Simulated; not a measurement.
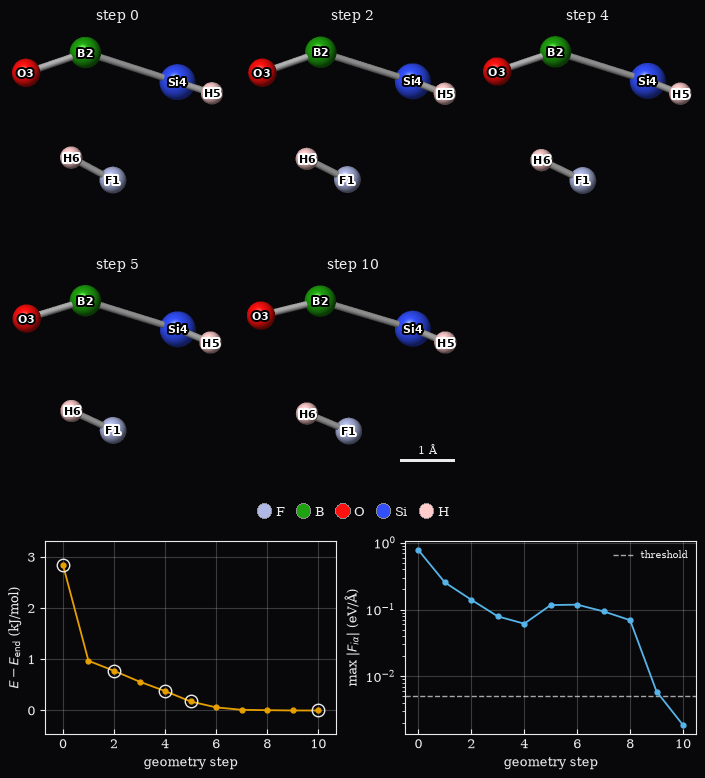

Frames of a relaxation of BSiH2OF, marked on the history of the run. The picture is a ball-and-stick view, seen at a tilt.

The calculation used an electronic-structure code, RKS PBE0-D4/def2-TZVP. Set-up: force threshold 0.005 eV/Å; at most 200 steps.

**Describe the path.**

The atom that moves furthest after the best rigid fit is H6 (0.13 Å). Largest moves by element: H 0.13 Å, O 0.12 Å, Si 0.05 Å, F 0.05 Å, B 0.01 Å. Some distances before and after: F1–Si4 2.226 → 2.285 Å, F1–H6 0.973 → 0.943 Å, Si4–H5 1.544 → 1.520 Å, B2–O3 1.231 → 1.213 Å. Among the angles between lasting bonds that change: O3–B2–Si4 144.8° → 151.3°. Over 10 geometry steps the energy falls by 2.85 kJ/mol. The largest force component goes from 0.78 to 0.0019 eV/Å. Cost: 40 s on 2 threads of Intel Xeon Platinum 8175M @ 2.50GHz, on a shared host. From step 0 to 2: H5 moves most (0.04 Å), energy −2.08 kJ/mol. From step 2 to 4: H6 moves most (0.03 Å), energy −0.40 kJ/mol. From step 4 to 5: O3 moves most (0.04 Å), energy −0.20 kJ/mol. From step 5 to 10: O3 moves most (0.06 Å), energy −0.18 kJ/mol.

| step | E − E(0), kJ/mol | largest force component, eV/Å |
| --- | --- | --- |
| 0 | 0.00 | 0.7763 |
| 1 | -1.88 | 0.2543 |
| 2 | -2.08 | 0.1399 |
| 3 | -2.29 | 0.0789 |
| 4 | -2.47 | 0.0613 |
| 5 | -2.67 | 0.1166 |
| 6 | -2.79 | 0.1182 |
| 7 | -2.84 | 0.0936 |
| 8 | -2.84 | 0.0692 |
| 9 | -2.85 | 0.0059 |
| 10 | -2.85 | 0.0019 |
